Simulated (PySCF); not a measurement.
**Geometry relaxation of H$_{2}$**

The run: geometry relaxation of H$_{2}$. Method and program: RKS PBE0-D4/def2-TZVP, density fitting (PySCF 2.14.0).

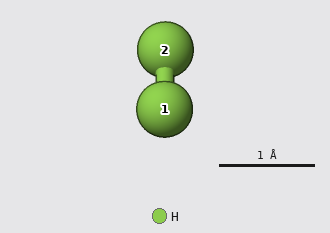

*The input geometry (ball-and-stick view, seen at an oblique angle; atoms are numbered from 1 in the order of the input).*

**Input file**
```python
import json, numpy as np
from pyscf import gto, scf, dft, mp, cc
EV, BOHR = 27.211386245988, 0.529177210903
mol = gto.M(atom="""
H -1.083373 -2.572537 -1.493425
H -0.598199 -2.652834 -0.931291
""", basis="def2-tzvp", charge=0, spin=0, max_memory=7225, verbose=0)
def mean_field(mol, dm=None):
    mf = dft.RKS(mol, xc="pbe0").density_fit()
    mf.conv_tol = 1e-9; mf.grids.level = 4
    mf.kernel(dm0=dm)
    if not mf.converged: mf = mf.newton().run(mf.mo_coeff, mf.mo_occ)
    assert mf.converged
    return mf
def d4(mol):
    from pyscf.dispersion.dftd4 import DFTD4Dispersion
    real = gto.M(atom=[(mol.atom_pure_symbol(i), mol.atom_coord(i)) for i in range(2)], unit='B', charge=mol.charge, spin=None, basis='def2-svp', verbose=0)
    r = DFTD4Dispersion(real, xc="pbe0", atm=True).get_dispersion(grad=True); return r["energy"], r["gradient"]
def energy_and_gradient(mol, dm=None):
    mf = mean_field(mol, dm); e, g = d4(mol)
    return mf, (mf.e_tot + e) * EV, (mf.nuc_grad_method().kernel()[:2] + g) * EV / BOHR
out = {}
# rational-function steps on a BFGS-updated Hessian; the first Hessian (eV/A^2) comes from GFN2-xTB
H = np.load("h0.npy"); x = mol.atom_coords(unit="A").ravel(); dm = old = None; trust = 0.2; steps = []
for it in range(90):
    mol.set_geom_(x.reshape(-1, 3), unit="A"); mf, e, g = energy_and_gradient(mol, dm); g = g.ravel(); dm = mf.make_rdm1()
    print(f"relax step {it + 1}: E = {e:.6f} eV, largest force component {abs(g).max():.4f} eV/A", flush=True); steps.append([e, x.reshape(-1, 3).tolist(), (-g).reshape(-1, 3).tolist()])
    if abs(g).max() < 0.008: out['converged'] = True; break
    if old is not None:
        s, z = x - old[0], g - old[1]
        if s @ z > 1e-8: H = H + np.outer(z, z) / (s @ z) - np.outer(H @ s, H @ s) / (s @ H @ s)
        trust = max(0.03, trust / 2) if e > old[2] + 1e-4 else min(0.35, trust * 1.3)
    w, V = np.linalg.eigh(H); w = np.maximum(abs(w), 0.08); f = V.T @ g; M = np.diag(np.append(w, 0.0)); M[-1, :-1] = M[:-1, -1] = f
    dx = V @ (-f / (w - np.linalg.eigvalsh(M)[0])); big = np.linalg.norm(dx.reshape(-1, 3), axis=1).max(); dx *= min(1, trust / big)
    old = (x, g, e); x = x + dx
out.update(energy=e, forces=steps[-1][2], positions=steps[-1][1], steps=steps)
out['s2'] = mf.spin_square()[0]; out['nelec'] = mol.nelec
print(f"Total energy {out['energy']:.6f} eV, <S^2> {out['s2']:.4f}")
json.dump(out, open("out.json", "w"), default=float)
```

Run as:
```bash
OMP_NUM_THREADS=4 python run.py
```

**The program's output**
```
relax step 1: E = -31.790787 eV, largest force component 0.0230 eV/A
relax step 2: E = -31.790799 eV, largest force component 0.0029 eV/A
Total energy -31.790799 eV, <S^2> 0.0000
```

**Trajectory as extended XYZ (Å, eV, eV/Å), 2 frames, from step=1 to step=2**
```
2
Properties=species:S:1:pos:R:3:forces:R:3 step=1 energy=-31.79079
H    -1.0834   -2.5725   -1.4934    0.0199  -0.0033   0.0230
H    -0.5982   -2.6528   -0.9313   -0.0199   0.0033  -0.0230
2
Properties=species:S:1:pos:R:3:forces:R:3 step=2 energy=-31.79080
H    -1.0831   -2.5726   -1.4931   -0.0025   0.0004  -0.0029
H    -0.5985   -2.6528   -0.9317    0.0025  -0.0004   0.0029
```

**Results in brief**

- outcome: converged
- total energy: −31.7908 eV
- largest force (length of the vector) at the end: 0.004 eV/Å
- hardware: 4 threads of Oxide Virtual Turin-like, 27 GiB of memory available, shared host
- wall time: 1.8 s (CPU time 2.8 s)
- peak memory: 0.17 GiB
